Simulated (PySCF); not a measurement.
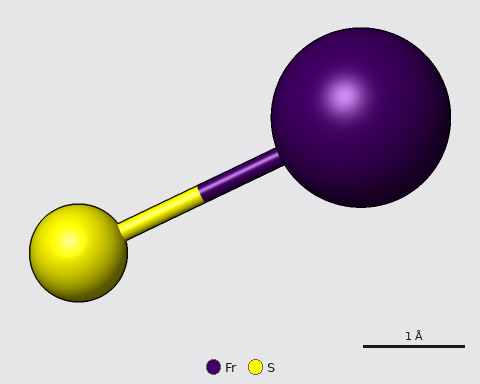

A diatomic species, drawn at its r2SCAN/cc-pVTZ-DK/X2C (UKS) bond length. The species is neutral and a spin doublet. Singly occupied orbitals: π↑. Program: PySCF 2.14.0; spin-free X2C-1e, Gaussian nucleus.

Give the equilibrium distance, the harmonic wavenumber and the dissociation energy to ground-configuration atoms with BHandHLYP/cc-pVTZ-DK/X2C (UKS); CAM-B3LYP/cc-pVTZ-DK/X2C (UKS); CCSD/cc-pVTZ-DK/X2C (UHF); HF/cc-pVTZ-DK/X2C (UHF); MP2/cc-pVTZ-DK/X2C (UHF); PBE0/cc-pVTZ-DK/X2C (UKS); SCS-MP2/cc-pVTZ-DK/X2C (UHF); r2SCAN/cc-pVTZ-DK/X2C (UKS).

The species is FrS.

| level | r_e (Å) | ω_e (cm⁻¹) | D_e (eV) |
| --- | --- | --- | --- |
| BHandHLYP/cc-pVTZ-DK/X2C (UKS) | 3.161 | 186 | 2.47 |
| CAM-B3LYP/cc-pVTZ-DK/X2C (UKS) | 3.147 | 186 | 2.60 |
| CCSD/cc-pVTZ-DK/X2C (UHF) | 3.144 | 187 | 2.38 |
| HF/cc-pVTZ-DK/X2C (UHF) | 3.236 | 177 | 1.58 |
| MP2/cc-pVTZ-DK/X2C (UHF) | 3.126 | 189 | 2.46 |
| PBE0/cc-pVTZ-DK/X2C (UKS) | 3.118 | 189 | 2.64 |
| SCS-MP2/cc-pVTZ-DK/X2C (UHF) | 3.147 | 186 | 2.47 |
| r2SCAN/cc-pVTZ-DK/X2C (UKS) | 3.137 | 184 | 2.78 |
